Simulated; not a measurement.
## Run report: Rh, single-point calculation

The run: single-point calculation of Rh (2 atoms in the cell). Method and program: DFT, PBEsol, all-electron datasets made for the crystal.

The structure was built on a prototype by a generator; it need not be a known phase.

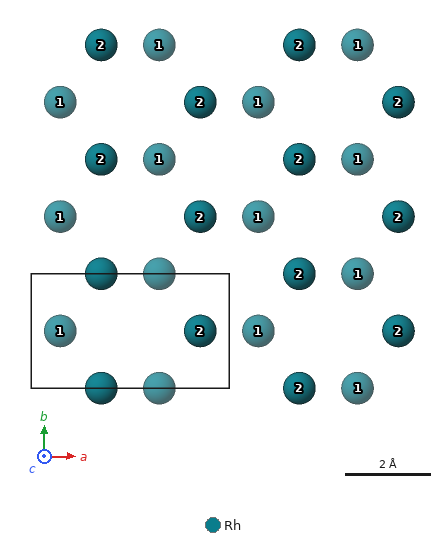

**Figure 1.** The structure as given in the input (ball-and-stick view of the cell 2 times as large as that of the calculation, set on its symmetry axes, repeated 2 × 3 × 1, along the c axis; atoms are numbered from 1 in the order of the input). An atom can appear more than once, as a periodic image.

**What the run reported**

- outcome: refused by the program
- space group (tolerance 0.01 Å): C2/m (12)
- hardware: 1 thread of Arm Neoverse V2, 112 GiB of memory available, shared host

**Diagnosis**

This input holds a deliberate fault: a keyword of another program (`basis.ENCUT`). The program refused the input: “YAML parse error: error: line 23 column 3: unknown field `ENCUT`, expected one of ecutwfc, ecutrho_ratio, smooth_cutoff_half_width, xc_grid, low_memory, fft_grid_basis, precision, gaussian, splines --> <input>:23:3 | 21 | efg: { contact_densities: true } 22 | basis: 23 | ENCUT: 60 | ^ unknown field `ENCUT`, expected …”

**The input**
```yaml
crystal:
  lattice:
    - [2.7157318845, 0.0, 0.0]
    - [-1.3578659422, 2.3518928018, 0.0]
    - [0.0, 0.0, 4.3994856529]
  atoms:
    - { symbol: Rh, position: [0.2933333333, 0.6466666667, 0.22] }
    - { symbol: Rh, position: [0.7066666667, 0.3533333333, 0.78] }
kpoints:
  mp_grid: { grid: [13, 13, 7] }
scf:
  occupations: { method: fermi_dirac, width: 0.05 }
  max_iter: 100
hamiltonian:
  xc: pbesol
  pseudopotentials: { kind: all_electron, datasets: crystal }
output:
  forces: true
  stress: true
  eigenvalues: true
  efg: { contact_densities: true }
basis:
  ENCUT: 60
```

Launched with:
```bash
dft run input.yaml --threads 1 --pin off --max-ram 2048MiB --backend cpu --events-out ev --progress --plain --runs-dir out
```

**The program's output**
```
Error: YAML parse error: error: line 23 column 3: unknown field `ENCUT`, expected one of ecutwfc, ecutrho_ratio, smooth_cutoff_half_width, xc_grid, low_memory, fft_grid_basis, precision, gaussian, splines
  --> <input>:23:3
   |
21 |   efg: { contact_densities: true }
22 | basis:
23 |   ENCUT: 60
   |   ^ unknown field `ENCUT`, expected one of ecutwfc, ecutrho_ratio, smooth_cutoff_half_width, xc_grid, low_memory, fft_grid_basis, precision, gaussian, splines
```

The run behind this (2 atoms in its input) lasted 0.02 s of wall time on one thread of Arm Neoverse V2. The machine was shared with other jobs. The program was a development build.
